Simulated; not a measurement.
**Single-point calculation of W$_{2}$Se$_{3}$S**

System: W$_{2}$Se$_{3}$S (P6/mmm, 6 atoms in the cell).
Method: DFT PBE, scalar-relativistic, plane waves, PAW, no spin polarisation.

The structure was made by a generator, so it may or may not be a known phase. Figures and captions count atoms from 1; the log counts them from 0 in places.

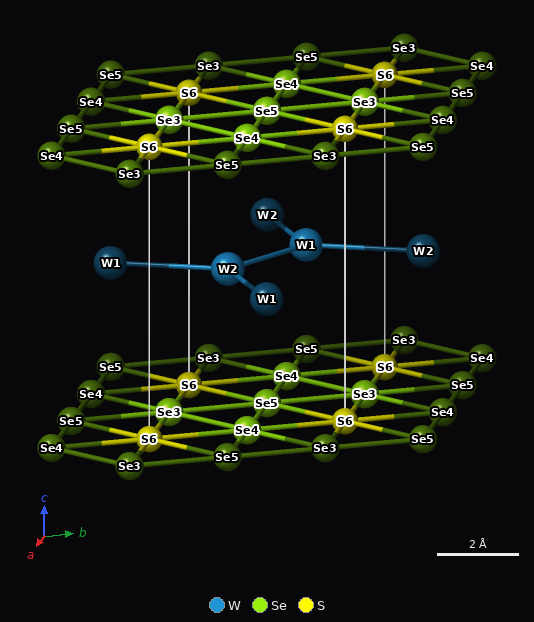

*The structure as given in the input (ball-and-stick view of the cell of the calculation, seen slightly off an axis; neighbours outside the cell are drawn fainter; atoms are numbered from 1 in the order of the input).*

Near neighbours in the crystal (not all of them lie inside the picture): W has 3 W at 2.95 Å; Se has 2 S at 2.56 Å and 4 Se at 2.56 Å; S has 6 Se at 2.56 Å.

## Input
```yaml
crystal:
  lattice:
    - [5.11495468, 0.0, 0.0]
    - [-2.55747734, 4.42968069, 0.0]
    - [0.0, 0.0, 7.49908868]
  atoms:
    - { symbol: W, position: [0.33333333, 0.66666667, 0.5] }
    - { symbol: W, position: [0.66666667, 0.33333333, 0.5] }
    - { symbol: Se, position: [0.5, 0.0, 0.0] }
    - { symbol: Se, position: [0.0, 0.5, 0.0] }
    - { symbol: Se, position: [0.5, 0.5, 0.0] }
    - { symbol: S, position: [0.0, 0.0, 0.0] }
basis:
  ecutwfc: 420
kpoints:
  mp_grid: { grid: [6, 6, 2] }
hamiltonian:
  xc: pbe
scf:
  occupations: { method: gaussian, width: 0.1 }
  lower_state_search: "off"
output:
  forces: true
  stress: true
  eigenvalues: true
```

Hardware: 1 thread of Intel Xeon (Granite Rapids), 128 GiB of memory available, shared host.

Run as:
```bash
dft run input.yaml --threads 1 --pin off --max-ram 2560MiB --backend cpu --events-out ev --progress --plain --runs-dir out
```

## Output
```
Engine: dft, x86_64-unknown-linux-gnu
Pseudopotentials: kind: paw
Pseudopotential: W, paw, valence charge 14, recommended cutoff 420 eV (normal), W.paw
Pseudopotential: Se, paw, valence charge 16, recommended cutoff 420 eV (normal), Se.paw
Pseudopotential: S, paw, valence charge 6, recommended cutoff 420 eV (normal), S.paw
Functional definition: PBE
  parameter kappa = 0.804
  parameter beta = 0.06672455060314922
  exchange = pbe_x(kappa = kappa, mu = beta*pi^2/3)
  correlation = pbe_c(beta = beta)
Crystal: 6 atoms, lattice volume = 169.911 Å³
Basis set: ecut = 420 eV, 3343 PW (Γ), exchange–correlation on 72×72×108 points (8 copies of the dense FFT grid, shifted against one another)
Bands: 50, of which v1, the nominal top of the filled ones, is band 41 counted from 1 (40 counted from 0)
Symmetry: 24 space group operations
Space group: P6/mmm (ITA 191), of the structure as read, at distance tolerance 5.5e-5 Å
k-points: 14 of 72
Non-local potential: W, projectors of the file, l = 0: 3, l = 1: 2, l = 2: 2, l = 3: 1
Non-local potential: Se, projectors of the file, l = 0: 2, l = 1: 2, l = 2: 3, l = 3: 1
Non-local potential: S, projectors of the file, l = 0: 2, l = 1: 2, l = 2: 2
PAW form: soft (Blöchl's): semilocal exchange-correlation on the pseudo side does not see the compensation charge
PAW one-centre angular grid: W, 590 points (default); XC on 64 Gauss nodes
PAW one-centre angular grid: Se, 590 points (default); XC on 64 Gauss nodes
PAW one-centre angular grid: S, 110 points (default); XC on 64 Gauss nodes
Initial density: superposition of atomic densities (neutral atoms: chi_scale 0, normalization atom), corrected by the library's trained network
Initial wavefunctions: pseudopotential atomic-orbital guess
Functional: x = pbe(κ = 0.804, μ = 0.2195149727645171), c = pbe(β = 0.06672455060314922)
SCF iter   1: F=—  HF=-38064.736530 eV  |F-HF|=—  |Δ(HF+E_count)|=         —  Δρ=1.12e-2  dr2=1.26e0  ethr=1.77e-3  ⟨swp⟩=6.0  Hψ=2553  notcnv=0
preconditioner: auto → LDOS  [metal: Δε(μ)=0.023 eV  Ē_g=6.579 eV  σ=0.100 eV  W_gap=0.13  n_scr=34 (ndim 8)  ℏωp=17.1 eV  f_vac=0.086  D(μ)=9.48/eV (n_scr^D=96)  β→1.0]
SCF iter   2: F=—  HF=-38064.591282 eV  |F-HF|=—  |Δ(HF+E_count)|=   1.45e-1  Δρ=5.49e-3  dr2=9.50e-2  ethr=1.54e-3  ⟨swp⟩=2.0  Hψ=890  notcnv=0  defer=15
SCF iter   3: F=—  HF=-38064.589525 eV  |F-HF|=—  |Δ(HF+E_count)|=   1.76e-3  Δρ=2.83e-3  dr2=2.74e-2  ethr=1.16e-4  ⟨swp⟩=2.0  Hψ=941  notcnv=0  defer=15
SCF iter   4: F=—  HF=-38064.584548 eV  |F-HF|=—  |Δ(HF+E_count)|=   4.98e-3  Δρ=6.61e-4  dr2=2.06e-3  ethr=3.34e-5  ⟨swp⟩=2.0  Hψ=876  notcnv=0  defer=15
SCF iter   5: F=—  HF=-38064.584413 eV  |F-HF|=—  |Δ(HF+E_count)|=   1.36e-4  Δρ=3.73e-4  dr2=4.39e-4  ethr=2.52e-6  ⟨swp⟩=2.0  Hψ=1121  notcnv=0  defer=16
SCF iter   6: F=—  HF=-38064.584374 eV  |F-HF|=—  |Δ(HF+E_count)|=   3.86e-5  Δρ=8.56e-5  dr2=1.30e-5  ethr=5.35e-7  ⟨swp⟩=2.0  Hψ=857  notcnv=0  defer=16
SCF iter   7: F=—  HF=-38064.584363 eV  |F-HF|=—  |Δ(HF+E_count)|=   1.13e-5  Δρ=2.04e-5  dr2=9.05e-7  ethr=1.59e-8  ⟨swp⟩=2.0  Hψ=1250  notcnv=0  defer=16
SCF iter   8: F=-38064.584363 eV  HF=-38064.584363 eV  |F-HF|=1.34e-8  |Δ(HF+E_count)|=   7.78e-8  Δρ=6.35e-6  dr2=7.89e-8  ethr=1.22e-10  ⟨swp⟩=10.8  Hψ=3059  notcnv=0
SCF 1 converged in 8 iterations: F = -38064.584363 eV  dr2 = 7.89e-8
  greatest PAW one-centre occupation: 1.000 electrons in one spin orbital (limit 2), on the Se atom at site 4 (counted from 0), in its partial waves of l = 2
SCF converged after 8 iterations
Free energy (F): -38064.584363 eV
Harris-Foulkes:  -38064.584363 eV  (|F-HF|=1.34e-8)
Internal energy: -38064.551981 eV  (E = F + TS)
E sigma→0 (E₀):  -38064.568172 eV
Entropy (-TS):   -0.032382 eV (-5.397 meV/atom)
Fermi energy:    7.603946 eV
--- Per-component energies (eV) ---
  E_band       = -1776.469066
  E_kinetic    = 1339.877195
  E_local      = -12337.256484  (includes V_loc(G=0)·N_el)
  E_nonlocal   = -1742.268329
  E_hartree    = 5703.948774
  E_xc         = -929.325255
  E_vxc        = -840.647011  (∫ρ·V_xc dr)
  E_paw        = -23462.433690  (= ΣΔE_a)
  E_vpaw       = 395.906436  (= ΣTr[D̂ρ^β])
  E_aug_tail   = -0.001915  (compensation charges beyond the density's cutoff)
  E_ewald      = -6637.092276
  E_smearing   = -0.032382  (= −TS)
  E_closure    = 0.000000  (closes the sum)
  Σ components = -38064.584363   (vs F -38064.584363, Δ=0.00e0)
--- Forces (eV/Å), atoms counted from 1 ---
  atom   1  W      0.00000000    -0.00000000     0.00000000
  atom   2  W      0.00000000     0.00000000     0.00000000
  atom   3  Se     0.00000000     0.00000000     0.00000000
  atom   4  Se     0.00000000     0.00000000     0.00000000
  atom   5  Se     0.00000000     0.00000000     0.00000000
  atom   6  S      0.00000000     0.00000000     0.00000000
  max |Σ_I F_I| component: 6.94e-18 eV/Å
--- Stress (GPa, compression-positive) ---
        0.234832      -0.000000       0.000000
       -0.000000       0.234832       0.000000
        0.000000       0.000000      -6.407052
  P = ⅓ Tr σ = -1.9791 GPa (-19.791 kbar)
--- Band table (eV; the first three rows and the last of 14) ---
  k-point 0: bands = ["-66.5903", "-66.5586", "-41.2361", "-41.2341", "-41.2341", "-41.1848", "-41.1848", "-41.1576", "-41.0347", "-41.0233", "-41.0233", "-41.0094", "-41.0062", "-41.0062", "-40.9797", "-40.9471", "-40.9471", "-30.9630", "-30.9039", "-30.7645", "-30.7645", "-30.4911", "-30.4911", "-9.9307", "-4.2019", "-4.2019", "-3.9089", "-0.9706", "-0.5282", "-0.5282", "1.9823", "3.4612", "6.3449", "6.3449", "6.7675", "6.8854", "7.2606", "7.2606", "7.5048", "7.5048", "7.6894", "7.6894", "8.3090", "8.7661", "8.7661", "9.6898", "9.6898", "10.5787", "10.6709", "12.1409"]
  k-point 1: bands = ["-66.5903", "-66.5586", "-41.2361", "-41.2341", "-41.2341", "-41.1848", "-41.1848", "-41.1576", "-41.0347", "-41.0233", "-41.0233", "-41.0094", "-41.0062", "-41.0062", "-40.9797", "-40.9471", "-40.9471", "-30.9630", "-30.9039", "-30.7645", "-30.7645", "-30.4911", "-30.4911", "-9.9296", "-4.2024", "-4.2024", "-3.9082", "-0.9664", "-0.5283", "-0.5283", "1.6968", "3.9517", "6.5800", "6.7047", "6.7047", "6.9941", "6.9941", "7.4688", "7.4688", "7.4851", "7.4851", "7.7843", "8.0892", "8.6817", "8.8048", "8.8048", "9.7020", "9.7020", "10.5789", "12.9603"]
  k-point 2: bands = ["-66.5885", "-66.5605", "-41.2344", "-41.2321", "-41.2293", "-41.1878", "-41.1851", "-41.1618", "-41.0333", "-41.0231", "-41.0223", "-41.0100", "-41.0079", "-41.0066", "-40.9780", "-40.9494", "-40.9475", "-30.9596", "-30.9074", "-30.7697", "-30.7508", "-30.5052", "-30.4857", "-9.7320", "-5.2037", "-4.3948", "-4.2039", "-0.2474", "0.0357", "0.7829", "2.1706", "3.7007", "5.9203", "6.2503", "6.6189", "6.7251", "6.8889", "6.9718", "7.5133", "7.6311", "7.7492", "8.0718", "8.2168", "8.3976", "8.5725", "8.7469", "8.8865", "10.2425", "11.1590", "12.1526"]
  k-point 13: bands = ["-66.5745", "-66.5745", "-41.2288", "-41.2136", "-41.2136", "-41.1918", "-41.1918", "-41.1880", "-41.0238", "-41.0238", "-41.0195", "-41.0130", "-41.0130", "-41.0101", "-40.9644", "-40.9644", "-40.9493", "-30.9335", "-30.9335", "-30.7940", "-30.6288", "-30.6288", "-30.4606", "-7.7279", "-7.7279", "-7.1627", "-2.8113", "1.7778", "1.7778", "3.7885", "3.7885", "4.4165", "5.8583", "5.8583", "5.8710", "6.1155", "6.1155", "6.2696", "6.4968", "7.4630", "7.4630", "7.7595", "8.0918", "8.0918", "8.5489", "8.5489", "8.7566", "9.0678", "9.0678", "9.4036"]
```

## Results in brief

```tsv
quantity	value
outcome	converged
space group (tolerance 0.01 Å)	P6/mmm (191)
electrons treated	82
free energy	−38064.5844 eV
Fermi energy	7.604 eV
gap on the k-point mesh	none (metallic)
pressure	−1.98 GPa
largest force (length of the vector)	under 0.001 eV/Å
wall time	3.3 s
peak memory	0.48 GiB
```

## Notes

Spin–orbit coupling is left out, which matters for W.
